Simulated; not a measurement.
```xyz
6

C     0.4976   -0.3899    0.4135
O    -2.0102   -1.8444    1.1825
Si   -1.1206   -0.6038    1.3847
H     0.2515   -0.4003   -0.6562
H     1.0121    0.5404    0.6724
H     1.1399   -1.2516    0.6365
```

Geometry: PBE0-D3(BJ)/pcseg-1.

Theory: isolated molecule in a Gaussian basis; Kohn-Sham density functional theory, functional PBE0.

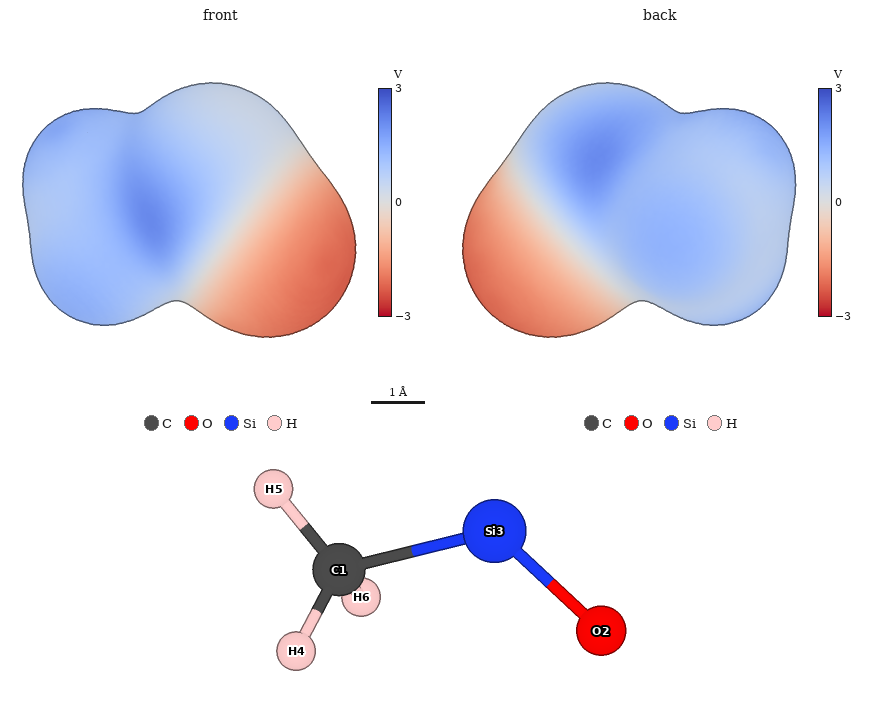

CH3OSi (SMILES C[Si]=O) (doublet). The electrostatic potential painted on the density surface at 0.002 e/bohr³, seen from the front and from behind; the colour scale runs from red (negative) to blue (positive). The bare structure is drawn below in the same view.

Describe the electrostatic potential map.

Answer. The most negative region (about −2.2 V) lies over O2, the most positive (about +2.1 V) over Si3. O2 is a likely acceptor of a hydrogen bond.

The run behind this (6 atoms in its input) took 7.2 s of wall time on one thread of Intel Xeon Platinum 8259CL (Skylake/Cascade Lake). The host was shared, and the program was a development build.
